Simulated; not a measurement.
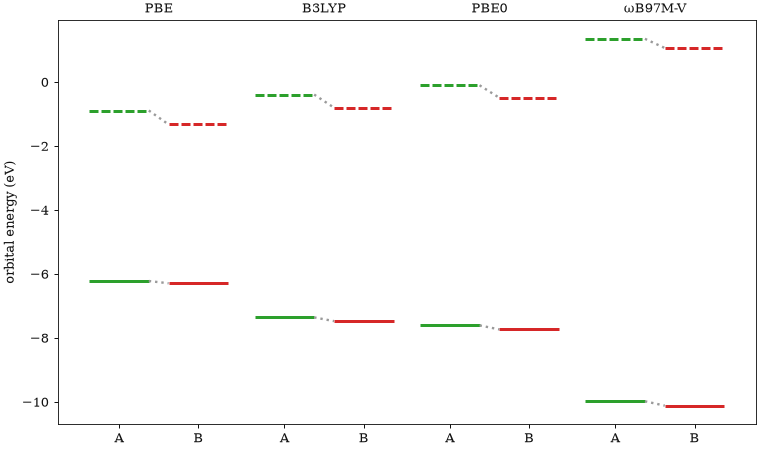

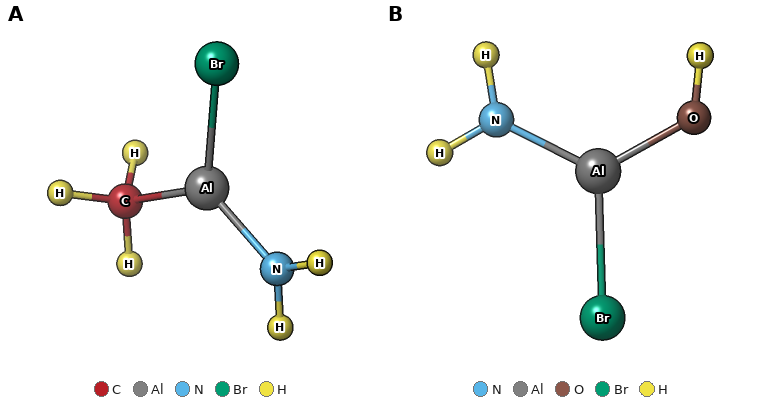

One change: A, CH₅AlBrN (SMILES [CH3][Al]([NH2])[Br]), becomes B, AlNH₃OBr (SMILES [NH2][Al]([OH])[Br]). CH₃ on Al is replaced by OH. HOMO (solid) and LUMO (dashed) computed in def2-TZVPP at PBE0-D4/def2-TZVP geometries, both minima by their frequencies, gas phase. Empty levels above zero depend strongly on the basis.

**What does the change do to HOMO and LUMO?**

PBE: the HOMO falls by 0.07 eV, the LUMO falls by 0.44 eV, and the separation goes from 5.33 to 4.96 eV. B3LYP: the HOMO falls by 0.12 eV, the LUMO falls by 0.41 eV, and the separation goes from 6.97 to 6.67 eV. PBE0: the HOMO falls by 0.13 eV, the LUMO falls by 0.39 eV, and the separation goes from 7.51 to 7.24 eV. ωB97M-V: the HOMO falls by 0.14 eV, the LUMO falls by 0.29 eV, and the separation goes from 11.33 to 11.18 eV.

**Do the functionals agree on the effect?**

They agree on the direction for both levels; the HOMO shift lies between −0.14 and −0.07 eV and the LUMO shift between −0.44 and −0.29 eV, while the separations themselves differ by up to 6.2 eV between functionals.
